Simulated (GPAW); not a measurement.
**Screening of a field by SbI3 monolayer**

Wanted: the out-of-plane polarisability of SbI3 monolayer.

Method: GPAW, PAW setups; layer in a repeated cell with vacuum, relaxation of atoms and in-plane cell, in the first sound run; inputs show where later runs differ, in GPAW 26.7.0.

### 1. Set-up

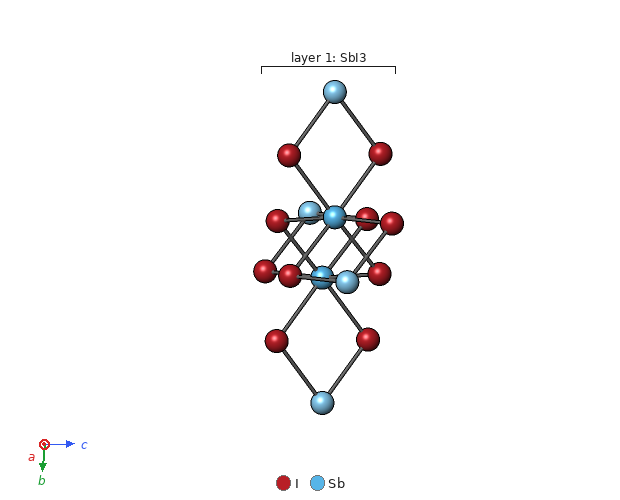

Start, viewed from the side, with the c axis across the page; iodine red, antimony blue. Some periodic images of atoms are drawn too.

The cell holds 8 atoms: 6 I and 2 Sb. Its edges and angles: a = 6.907 Å, b = 6.907 Å, c = 19.149 Å, α = 90.0°, β = 90.0°, γ = 120.0°. Vacuum lies along c.

Structure file:

```cif
data_structure
_symmetry_space_group_name_H-M 'P 1'
_symmetry_Int_Tables_number 1
_cell_length_a 6.9067
_cell_length_b 6.9067
_cell_length_c 19.1495
_cell_angle_alpha 90.000
_cell_angle_beta 90.000
_cell_angle_gamma 120.000
_cell_volume 791.11
loop_
_atom_site_label
_atom_site_type_symbol
_atom_site_fract_x
_atom_site_fract_y
_atom_site_fract_z
_atom_site_occupancy
I1 I 0.64000 0.00000 0.41777 1
I2 I 0.00000 0.64000 0.41777 1
I3 I 0.36000 0.36000 0.41777 1
Sb4 Sb 0.33333 0.66667 0.50000 1
Sb5 Sb 0.66667 0.33333 0.50000 1
I6 I 0.36000 0.00000 0.58223 1
I7 I 0.00000 0.36000 0.58223 1
I8 I 0.64000 0.64000 0.58223 1
```

### 2. Relaxation

The atoms are relaxed first, since the surface dipole, and with it the work function, follows the positions of the outer layers.

run.py

```python
import json
import numpy as np
from ase import Atoms
from ase.filters import FrechetCellFilter
from ase.optimize import BFGS
from gpaw import GPAW, PW

slab = Atoms(
    ['I', 'I', 'I', 'Sb', 'Sb', 'I', 'I', 'I'],
    positions=[
        [4.42032, 0.00000, 8.00000],
        [-2.21016, 3.82811, 8.00000],
        [1.24321, 2.15331, 8.00000],
        [-0.00000, 3.98761, 9.57474],
        [3.45338, 1.99381, 9.57474],
        [2.48643, 0.00000, 11.14948],
        [-1.24321, 2.15331, 11.14948],
        [2.21016, 3.82811, 11.14948]],
    cell=[[6.90675, 0.0, 0.0], [-3.45337, 5.98142, 0.0], [0.0, 0.0, 19.1495]],
    pbc=[True, True, True])

slab.calc = GPAW(mode=PW(600), xc='PBE', kpts={'size': (6, 6, 1), 'gamma': True},
                 occupations={'name': 'fermi-dirac', 'width': 0.05}, nbands='160%',
                 convergence={'density': 1e-05}, maxiter=200,
                 symmetry={'tolerance': 1e-3}, txt='slab.txt')
result = {}
# The in-plane cell is free; stress needs a cell that repeats along all three vectors
path = []
opt = BFGS(FrechetCellFilter(slab, mask=[1, 1, 0, 0, 0, 1]), maxstep=0.2)
opt.attach(lambda: path.append((slab.get_potential_energy(), slab.positions.tolist(), slab.get_forces().tolist())))
result['relaxed'] = bool(opt.run(fmax=0.02, steps=45))
result['path'] = path
result['cell'] = slab.cell.tolist()
print('in-plane lattice', slab.cell.cellpar().round(4)[[0, 1, 5]])
energy = slab.get_potential_energy()
fermi = slab.calc.get_fermi_level()
v = slab.calc.get_electrostatic_potential().mean((0, 1)) - fermi
n = slab.calc.get_pseudo_density().mean((0, 1))
L = slab.cell[2, 2]
z = np.arange(len(v)) * L / len(v)
low, high = slab.positions[:, 2].min(), slab.positions[:, 2].max()
below, above = np.interp([low - 5.8, high + 5.8], z, v)
slopes = [np.interp(x, z, np.gradient(v, z)) for x in (low - 5.8, high + 5.8)]
eps = np.array([[slab.calc.get_eigenvalues(k, s) for k in range(len(slab.calc.get_ibz_k_points()))]
                for s in range(slab.calc.get_number_of_spins())]) - fermi
top, bottom = eps[eps < 0].max(), eps[eps > 0].min()
dipole = slab.get_dipole_moment()[2]
print(f'energy {energy:.4f} eV, Fermi level {fermi:.4f} eV, dipole {dipole:.5f} e A')
print(f'potential 5.8 A off the faces, from the Fermi level: lower {below:.4f} eV, upper {above:.4f} eV')
print(f'slope of the potential there: lower {slopes[0]:.5f}, upper {slopes[1]:.5f} eV/A')
print(f'nearest levels on the mesh: {top:.4f} and {bottom:.4f} eV')
print('magnetic moment', round(slab.get_magnetic_moment(), 3))
result.update(energy=energy, fermi=fermi, dipole=dipole, below=below, above=above, slopes=slopes, edges=[top, bottom],
              z=z.tolist(), v=v.tolist(), n=n.tolist(), positions=slab.positions.tolist(),
              forces=slab.get_forces(apply_constraint=False).tolist(), moments=slab.get_magnetic_moments().tolist())
json.dump(result, open('result.json', 'w'))
```

On the command line:

```console
> OMP_NUM_THREADS=1 OPENBLAS_NUM_THREADS=1 python run.py
```

Output:

```text
Step          Energy          fmax
BFGS:    0      -15.949078        3.889143
BFGS:    1      -17.381349        3.144117
BFGS:    2      -20.125296        1.148187
BFGS:    3      -20.453279        0.567001
BFGS:    4      -20.492229        0.356207
BFGS:    5      -20.498587        0.303572
BFGS:    6      -20.513810        0.211164
BFGS:    7      -20.543402        0.271453
BFGS:    8      -20.592574        0.290657
BFGS:    9      -20.645620        0.215432
BFGS:   10      -20.671865        0.086039
BFGS:   11      -20.675318        0.045173
BFGS:   12      -20.675696        0.043114
BFGS:   13      -20.675949        0.041580
BFGS:   14      -20.676481        0.038242
BFGS:   15      -20.677703        0.032448
BFGS:   16      -20.679400        0.036723
BFGS:   17      -20.680935        0.023341
BFGS:   18      -20.681396        0.006992
in-plane lattice [  7.6608   7.6608 120.    ]
energy -20.6814 eV, Fermi level -2.1855 eV, dipole -0.00018 e A
potential 5.8 A off the faces, from the Fermi level: lower 5.0973 eV, upper 5.0979 eV
slope of the potential there: lower -0.00018, upper -0.00010 eV/A
nearest levels on the mesh: -1.1671 and 1.0746 eV
magnetic moment 0.0
```

Run time: 70 min. Hardware: 1 thread of Arm Neoverse V2, shared host; peak memory 1.3 GiB.

Numbers from this step:

```yaml
dipole_along_the_normal: -1.83e-4 e·Å
levels_nearest_the_fermi_level_on_the_mesh: -1.167, 1.075 eV from the Fermi level
```

Electrostatic potential energy of an electron (without an applied field's), less the Fermi level, planar mean against z:

| z (Å) | electrostatic potential energy of an electron (without an applied field's), less the Fermi level, planar mean (eV) |
| --- | --- |
| 0 | 5.10 |
| 1 | 5.10 |
| 2 | 5.10 |
| 3 | 5.10 |
| 4 | 5.10 |
| 5 | 5.08 |
| 6 | 4.86 |
| 7 | 0.679 |
| 8 | -10.3 |
| 9 | -1.65 |
| 10 | -3.00 |
| 11 | -7.53 |
| 12 | -1.47 |
| 13 | 4.72 |
| 14 | 5.08 |
| 15 | 5.10 |
| 16 | 5.10 |
| 17 | 5.10 |
| 18 | 5.10 |
| 19 | 5.10 |

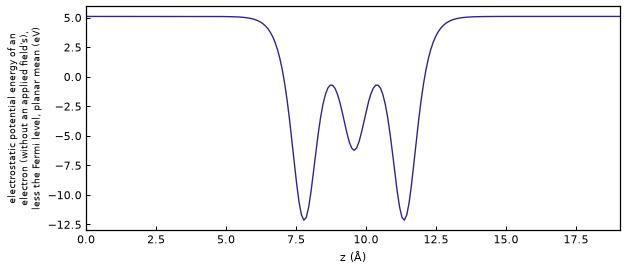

Electrostatic potential energy of an electron (without an applied field's), less the Fermi level, planar mean, plotted against z.

The pseudo valence density, planar mean oscillates, so the rows of the table below give means over windows of 1.11 Å about each position, cut where the curve ends. Its maxima inside the range that stand out by 2 % of the span (Å: e/Å³): 7.4: 0.225, 8.4: 0.253, 9.6: 0.636, 10.8: 0.253, 11.8: 0.225. Its minima: 7.7: 0.120, 8.9: 0.200, 10.3: 0.200, 11.5: 0.120.

Table of pseudo valence density, planar mean by z; means over each step:

| z (Å) | pseudo valence density, planar mean (e/Å³) |
| --- | --- |
| 3.88 | 3.4e-5 |
| 4.99 | 9.5e-4 |
| 6.10 | 0.0239 |
| 7.21 | 0.164 |
| 8.32 | 0.206 |
| 9.43 | 0.425 |
| 10.54 | 0.232 |
| 11.65 | 0.172 |
| 12.76 | 0.0512 |
| 13.87 | 0.00213 |
| 14.98 | 8.0e-5 |
| 16.09 | 3.0e-6 |

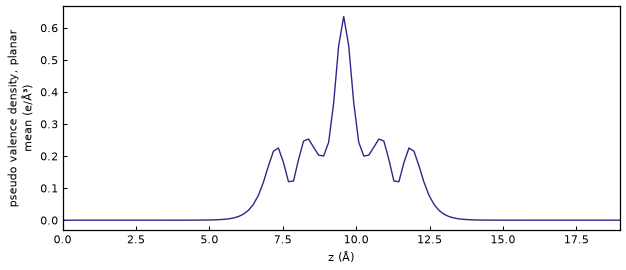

Pseudo valence density, planar mean against z.

The relaxation lowered the energy of the cell by 4.73 eV (energies extrapolated to zero smearing; the optimiser's log prints free energies). The largest force left on a free atom is 0.0024 eV/Å.

### 3. The slab's potential

The work function is the vacuum plateau of the electrostatic potential less the Fermi level; a dipole layer lets the two faces have plateaus of their own.

This step: GPAW, PAW setups; slab in vacuum (GPAW 26.7.0).

The cell differs from the one that the last finished run ended in (c 19.149 → 19.581 Å).

run.py

```python
import json
import numpy as np
from ase import Atoms
from gpaw import GPAW, PW

slab = Atoms(
    ['I', 'I', 'I', 'Sb', 'Sb', 'I', 'I', 'I'],
    positions=[
        [4.95158, -0.00000, 8.00000],
        [-2.47579, 4.28820, 8.00000],
        [1.35459, 2.34622, 8.00000],
        [-0.00000, 4.42294, 9.79033],
        [3.83039, 2.21148, 9.79033],
        [2.70918, -0.00000, 11.58066],
        [-1.35459, 2.34622, 11.58066],
        [2.47579, 4.28820, 11.58066]],
    cell=[[7.66077, -0.0, 0.0], [-3.83038, 6.63442, 0.0], [0.0, 0.0, 19.5807]],
    pbc=[True, True, False])

slab.calc = GPAW(mode=PW(400), xc='PBE', kpts={'size': (6, 6, 1), 'gamma': True},
                 occupations={'name': 'fermi-dirac', 'width': 0.05}, nbands='160%',
                 convergence={'density': 1e-05}, maxiter=200,
                 poissonsolver={'dipolelayer': 'xy'},
                 symmetry={'tolerance': 1e-3}, txt='slab.txt')
result = {}
energy = slab.get_potential_energy()
fermi = slab.calc.get_fermi_level()
v = slab.calc.get_electrostatic_potential().mean((0, 1)) - fermi
n = slab.calc.get_pseudo_density().mean((0, 1))
L = slab.cell[2, 2]
z = np.arange(len(v)) * L / len(v)
low, high = slab.positions[:, 2].min(), slab.positions[:, 2].max()
below, above = np.interp([low - 5.8, high + 5.8], z, v)
slopes = [np.interp(x, z, np.gradient(v, z)) for x in (low - 5.8, high + 5.8)]
eps = np.array([[slab.calc.get_eigenvalues(k, s) for k in range(len(slab.calc.get_ibz_k_points()))]
                for s in range(slab.calc.get_number_of_spins())]) - fermi
top, bottom = eps[eps < 0].max(), eps[eps > 0].min()
dipole = slab.get_dipole_moment()[2]
print(f'energy {energy:.4f} eV, Fermi level {fermi:.4f} eV, dipole {dipole:.5f} e A')
print(f'potential 5.8 A off the faces, from the Fermi level: lower {below:.4f} eV, upper {above:.4f} eV')
print(f'slope of the potential there: lower {slopes[0]:.5f}, upper {slopes[1]:.5f} eV/A')
print(f'nearest levels on the mesh: {top:.4f} and {bottom:.4f} eV')
print('magnetic moment', round(slab.get_magnetic_moment(), 3))
result.update(energy=energy, fermi=fermi, dipole=dipole, below=below, above=above, slopes=slopes, edges=[top, bottom],
              z=z.tolist(), v=v.tolist(), n=n.tolist(), positions=slab.positions.tolist(),
              forces=slab.get_forces(apply_constraint=False).tolist(), moments=slab.get_magnetic_moments().tolist())
json.dump(result, open('result.json', 'w'))
```

Output:

```text
energy -20.4252 eV, Fermi level -2.2429 eV, dipole -0.00089 e A
potential 5.8 A off the faces, from the Fermi level: lower 5.0886 eV, upper 5.0938 eV
slope of the potential there: lower -0.00007, upper 0.00007 eV/A
nearest levels on the mesh: -1.1741 and 1.0685 eV
magnetic moment 0.0
```

Elapsed: 2.2 min, on 1 thread; peak memory 0.51 GiB.

This step gave:

* dipole along the normal: -8.92e-4 e·Å
* levels nearest the Fermi level on the mesh: -1.174, 1.069 eV from the Fermi level
* upper work function: 5.094 eV
* lower work function: 5.089 eV
* upper ionisation energy: 6.268 eV

Table of electrostatic potential energy of an electron (without an applied field's), less the Fermi level, planar mean by z:

| z (Å) | electrostatic potential energy of an electron (without an applied field's), less the Fermi level, planar mean (eV) |
| --- | --- |
| 0 | 5.09 |
| 1 | 5.09 |
| 2 | 5.09 |
| 3 | 5.09 |
| 4 | 5.09 |
| 5 | 5.08 |
| 6 | 4.96 |
| 7 | 2.66 |
| 8 | -12.0 |
| 9 | -0.739 |
| 10 | -5.22 |
| 11 | -3.65 |
| 12 | -5.70 |
| 13 | 4.38 |
| 14 | 5.06 |
| 15 | 5.09 |
| 16 | 5.09 |
| 17 | 5.09 |
| 18 | 5.09 |
| 19 | 5.09 |

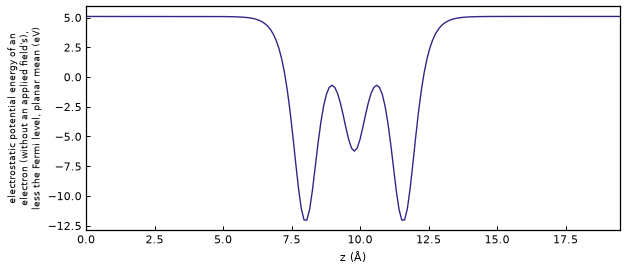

Electrostatic potential energy of an electron (without an applied field's), less the Fermi level, planar mean against z.

The pseudo valence density, planar mean oscillates, so the rows of the table below give means over windows of 1.12 Å about each position, cut where the curve ends. Its maxima inside the range that stand out by 2 % of the span (Å: e/Å³): 7.5: 0.227, 8.6: 0.255, 9.8: 0.636, 11.0: 0.255, 12.0: 0.227. Its minima: 8.0: 0.112, 9.0: 0.200, 10.6: 0.200, 11.6: 0.112.

Pseudo valence density, planar mean against z; means over each step:

| z (Å) | pseudo valence density, planar mean (e/Å³) |
| --- | --- |
| 3.92 | 2.0e-5 |
| 5.04 | 5.9e-4 |
| 6.16 | 0.0154 |
| 7.28 | 0.153 |
| 8.40 | 0.197 |
| 9.52 | 0.402 |
| 10.64 | 0.251 |
| 11.76 | 0.177 |
| 12.88 | 0.0660 |
| 14.00 | 0.00285 |
| 15.12 | 1.0e-4 |
| 16.24 | 3.8e-6 |

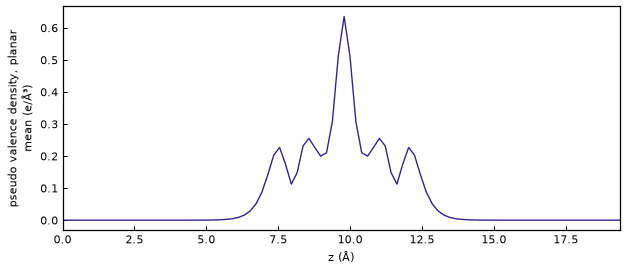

Pseudo valence density, planar mean against z.

The layer is gapped, so the Fermi level lies somewhere inside the gap, set by smearing and numerics, and these work functions are no property of the material; the band edges below the vacuum level are. The potential is flat to 6.8e-5 eV/Å where it is read, so the vacuum is wide enough.

### 4. In a field

A uniform field along the normal polarises the slab; the atoms stay fixed, so this is the electronic response alone.

Changes to run.py since step 3:

```diff
@@ -4,2 +4,3 @@
 from gpaw import GPAW, PW
+from gpaw.external import ConstantElectricField
 
@@ -23,2 +24,3 @@
                  poissonsolver={'dipolelayer': 'xy'},
+                 external=ConstantElectricField(-0.2, [0, 0, 1]),
                  symmetry={'tolerance': 1e-3}, txt='slab.txt')
```

Output:

```text
energy -20.4569 eV, Fermi level -2.2063 eV, dipole -0.31702 e A
potential 5.8 A off the faces, from the Fermi level: lower 4.4912 eV, upper 5.6199 eV
slope of the potential there: lower 0.00008, upper 0.00021 eV/A
nearest levels on the mesh: -1.2123 and 1.0300 eV
magnetic moment 0.0
```

Elapsed: 5.9 min, on 1 thread; peak memory 0.82 GiB.

This step gave:

```yaml
dipole_along_the_normal: -0.3170 e·Å
levels_nearest_the_fermi_level_on_the_mesh: -1.212, 1.030 eV from the Fermi level
potential_below_the_slab_the_applied_field_s_own_ramp_left_out: 4.491 eV from the Fermi level
potential_above_the_slab_the_applied_field_s_own_ramp_left_out: 5.620 eV from the Fermi level
```

Electrostatic potential energy of an electron (without an applied field's), less the Fermi level, planar mean against z:

| z (Å) | electrostatic potential energy of an electron (without an applied field's), less the Fermi level, planar mean (eV) |
| --- | --- |
| 0 | 5.06 |
| 1 | 4.49 |
| 2 | 4.49 |
| 3 | 4.49 |
| 4 | 4.49 |
| 5 | 4.49 |
| 6 | 4.37 |
| 7 | 2.13 |
| 8 | -12.4 |
| 9 | -0.922 |
| 10 | -5.22 |
| 11 | -3.46 |
| 12 | -5.33 |
| 13 | 4.87 |
| 14 | 5.58 |
| 15 | 5.62 |
| 16 | 5.62 |
| 17 | 5.62 |
| 18 | 5.62 |
| 19 | 5.62 |

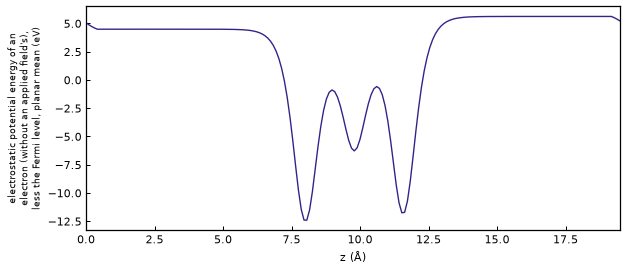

Electrostatic potential energy of an electron (without an applied field's), less the Fermi level, planar mean, plotted against z.

Force by atom:

| atom | x (eV/Å) | y (eV/Å) | z (eV/Å) | size |
| --- | --- | --- | --- | --- |
| I1 | -0.019 | 0.000 | 0.030 | 0.035 |
| I2 | 0.010 | -0.017 | 0.030 | 0.035 |
| I3 | 0.010 | 0.017 | 0.030 | 0.035 |
| Sb4 | 0.000 | 0.000 | -0.102 | 0.102 |
| Sb5 | 0.000 | 0.000 | -0.102 | 0.102 |
| I6 | -0.027 | 0.000 | 0.038 | 0.047 |
| I7 | 0.013 | -0.023 | 0.038 | 0.047 |
| I8 | 0.013 | 0.023 | 0.038 | 0.047 |

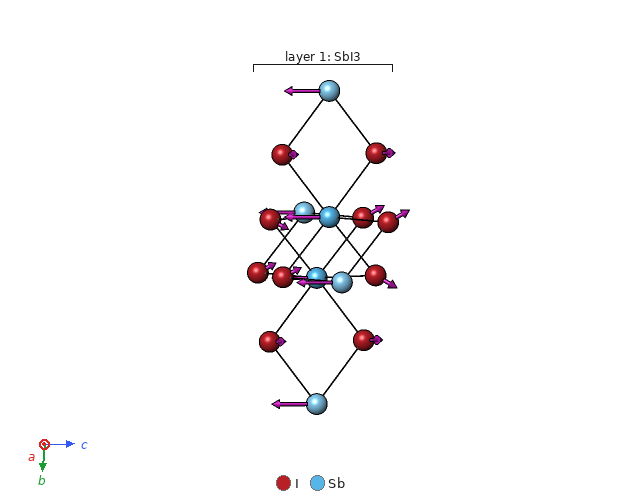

Force as arrows, the longest 0.102 eV/Å. Some periodic images of atoms are drawn too.

The dipole is now -0.317 e Å, against -8.9e-4 in the run without a field.

### 5. In a field

Changes to run.py since step 4:

```diff
@@ -24,3 +24,3 @@
                  poissonsolver={'dipolelayer': 'xy'},
-                 external=ConstantElectricField(-0.2, [0, 0, 1]),
+                 external=ConstantElectricField(-0.1, [0, 0, 1]),
                  symmetry={'tolerance': 1e-3}, txt='slab.txt')
```

Output:

```text
energy -20.4331 eV, Fermi level -2.2146 eV, dipole -0.15848 e A
potential 5.8 A off the faces, from the Fermi level: lower 4.7810 eV, upper 5.3452 eV
slope of the potential there: lower 0.00001, upper 0.00014 eV/A
nearest levels on the mesh: -1.2028 and 1.0397 eV
magnetic moment 0.0
```

Elapsed: 5.8 min, on 1 thread; peak memory 0.82 GiB.

Numbers from this step:

```yaml
dipole_along_the_normal: -0.1585 e·Å
levels_nearest_the_fermi_level_on_the_mesh: -1.203, 1.040 eV from the Fermi level
potential_below_the_slab_the_applied_field_s_own_ramp_left_out: 4.781 eV from the Fermi level
potential_above_the_slab_the_applied_field_s_own_ramp_left_out: 5.345 eV from the Fermi level
```

The electrostatic potential energy of an electron (without an applied field's), less the Fermi level, planar mean by z:

| z (Å) | electrostatic potential energy of an electron (without an applied field's), less the Fermi level, planar mean (eV) |
| --- | --- |
| 0 | 5.06 |
| 2 | 4.78 |
| 4 | 4.78 |
| 6 | 4.66 |
| 8 | -12.2 |
| 10 | -5.23 |
| 12 | -5.52 |
| 14 | 5.31 |
| 16 | 5.34 |
| 18 | 5.35 |

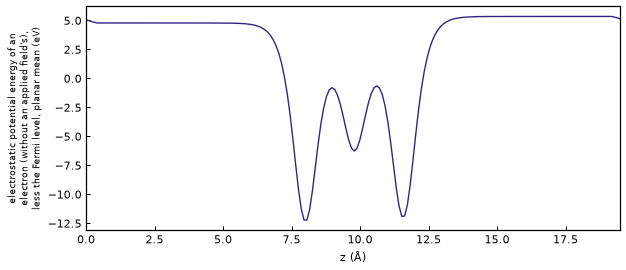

Electrostatic potential energy of an electron (without an applied field's), less the Fermi level, planar mean against z.

Force by atom:

| atom | x (eV/Å) | y (eV/Å) | z (eV/Å) | size |
| --- | --- | --- | --- | --- |
| I1 | -0.0078 | 0.0001 | 0.0142 | 0.0162 |
| I2 | 0.0038 | -0.0069 | 0.0142 | 0.0162 |
| I3 | 0.0040 | 0.0067 | 0.0142 | 0.0162 |
| Sb4 | 0.0000 | 0.0000 | -0.0515 | 0.0515 |
| Sb5 | -0.0001 | 0.0000 | -0.0515 | 0.0515 |
| I6 | -0.0151 | 0.0001 | 0.0199 | 0.0249 |
| I7 | 0.0074 | -0.0131 | 0.0199 | 0.0250 |
| I8 | 0.0076 | 0.0130 | 0.0199 | 0.0250 |

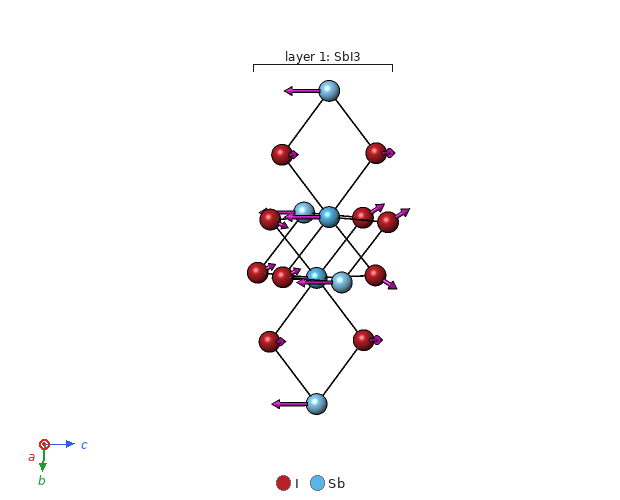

Force as arrows, the longest 0.0515 eV/Å. Some periodic images of atoms are drawn too.

The dipole is now -0.158 e Å, against -8.9e-4 in the run without a field.

### 6. In a field

Changes to run.py since step 5:

```diff
@@ -24,3 +24,3 @@
                  poissonsolver={'dipolelayer': 'xy'},
-                 external=ConstantElectricField(-0.1, [0, 0, 1]),
+                 external=ConstantElectricField(-0.05, [0, 0, 1]),
                  symmetry={'tolerance': 1e-3}, txt='slab.txt')
```

Output:

```text
energy -20.4272 eV, Fermi level -2.2508 eV, dipole -0.07924 e A
potential 5.8 A off the faces, from the Fermi level: lower 4.9580 eV, upper 5.2402 eV
slope of the potential there: lower -0.00003, upper 0.00010 eV/A
nearest levels on the mesh: -1.1663 and 1.0762 eV
magnetic moment 0.0
```

Elapsed: 5.8 min, on 1 thread; peak memory 0.82 GiB.

### 7. In a field

Changes to run.py since step 6:

```diff
@@ -24,3 +24,3 @@
                  poissonsolver={'dipolelayer': 'xy'},
-                 external=ConstantElectricField(-0.05, [0, 0, 1]),
+                 external=ConstantElectricField(0.05, [0, 0, 1]),
                  symmetry={'tolerance': 1e-3}, txt='slab.txt')
```

Output:

```text
energy -20.4272 eV, Fermi level -2.2507 eV, dipole 0.07924 e A
potential 5.8 A off the faces, from the Fermi level: lower 5.2401 eV, upper 4.9580 eV
slope of the potential there: lower -0.00010, upper 0.00003 eV/A
nearest levels on the mesh: -1.1664 and 1.0762 eV
magnetic moment 0.0
```

Elapsed: 5.8 min, on 1 thread; peak memory 0.82 GiB.

[end of part 1 of 2]

[Logs are printed without paths, hosts, clocks, repeated set-up lines and the standing remarks that a program may print on its own settings, such as how far it seeks lower states.]

[Hosts, paths, dates, database ids (printed as entryN), source tags and the programs' standing remarks are cut or masked in the printed files.]
